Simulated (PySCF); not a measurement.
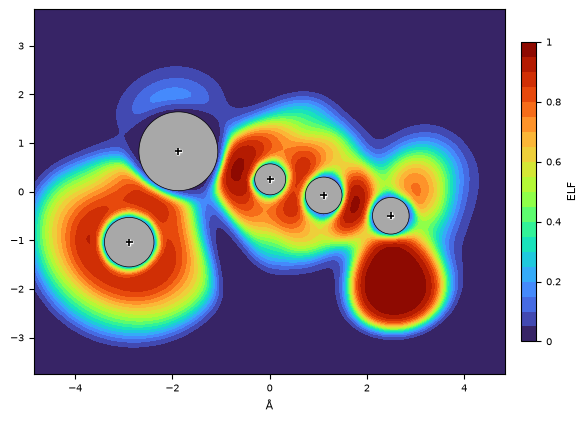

The ELF on a plane through atoms (crosses mark nuclei in the plane; grey discs cover the cores).

Computed with PySCF, wB97M-D3(BJ)/def2-SVPD, SCF density, gas phase.

Candidates:
A. CClF$_{3}$···CO (SMILES FC(F)(F)Cl.[C-]#[O+])
B. CClF$_{3}$···N$_{2}$ (SMILES FC(F)(F)Cl.N#N)
C. C$_{2}$H$_{3}$AlCl$_{3}$N

Which system is this?

Candidate C: C$_{2}$H$_{3}$AlCl$_{3}$N on the plane of atoms Cl1, Al2 and N7, which holds Cl, Al, C and N. C–N (1.15 Å): the ELF peaks at about 0.85 between the atoms; a short, multiple covalent bond. C–C (1.44 Å): the ELF peaks at about 0.95 between the atoms (a covalent bond).

Time and hardware: 3 timed runs behind this (inputs of 7 to 10 atoms) took 28 to 59 s of wall time each, on one thread of Arm Neoverse V1 or Arm Neoverse V2. The hosts were shared with other jobs.
